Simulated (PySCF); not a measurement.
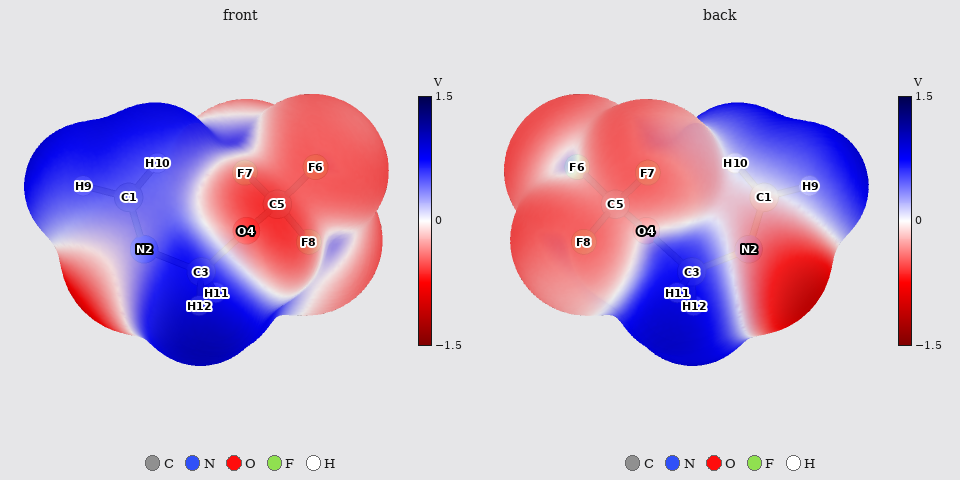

Figure. C₃H₄F₃NO (SMILES C=NCOC(F)(F)F). The molecular electrostatic potential painted on the density surface at 0.001 e/bohr³, seen from the front and from behind; the colour scale runs from red (negative) to blue (positive).

Geometry: GFN2-xTB.

Theory: PySCF 2.14.0, PBE0/pcSseg-1, SCF density, gas phase, non-relativistic.

```xyz
12

C     1.8026    0.3310    0.6869
N     1.3314   -0.7963    0.4116
C     0.2324   -1.0243   -0.4284
O    -0.4555    0.1497   -0.9583
C    -1.4690    0.5942   -0.2496
F    -1.9777    1.6796   -0.8207
F    -1.1589    0.9315    1.0176
F    -2.4743   -0.2958   -0.1323
H     2.6585    0.3646    1.3434
H     1.4158    1.2809    0.3170
H    -0.4863   -1.6575    0.1042
H     0.5822   -1.5583   -1.3175
```

**Where is the surface potential most negative and most positive?**

The most negative region (about −1.1 V) lies over N2, the most positive (about +1.1 V) over H12. N2 is a likely acceptor of a hydrogen bond.

**What dipole moment does the calculation give?**

Its dipole moment is 1.69 D.

The PBE0/pcSseg-1 NMR shielding run behind this (12 atoms in its input) took 34 s (wall time) on one thread (processor not recorded).
